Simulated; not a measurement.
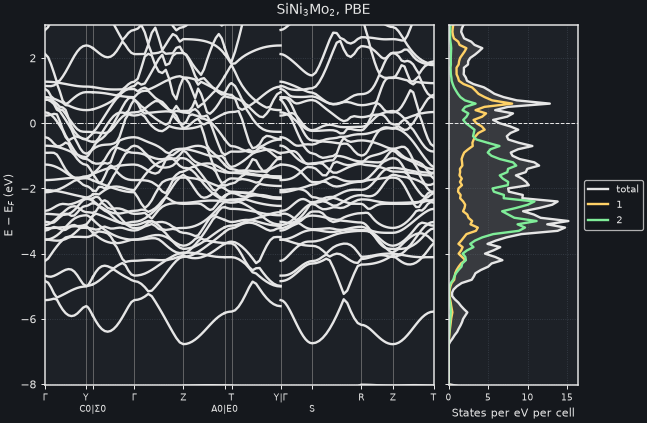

Band structure and density of states. Energies are counted from the Fermi level. The partial curves are projected on Löwdin-orthogonalised atomic shells.

System: SiNi3Mo2, space group Cmmm, 6 atoms in the cell; a = 5.17 Å, b = 5.17 Å, c = 3.29 Å, α = 90.00°, β = 90.00°, γ = 99.58°.

Level of theory: DFT PBE, scalar-relativistic, plane waves, PAW, no spin polarisation, 8×8×12 k mesh, 420 eV cutoff, Gaussian smearing of 0.1 eV.

Assign each number in the legend. The candidates: Mo 4d, Ni 3d.

1 is Mo 4d; 2 is Ni 3d.

Is there a gap at the Fermi level?

A metal: 5 bands cross the Fermi level along this path.

The run has no spin polarisation, so a magnetic state may lie lower. The structure is an invented one, so it need not be a known or stable phase.

The PBE single point behind this (6 atoms in its input) took 36 s of wall time on 4 threads of Intel Xeon 6975P-C (Granite Rapids), with a peak memory of 1.1 GiB. The host was shared, so the time is rough. The program was a development build.
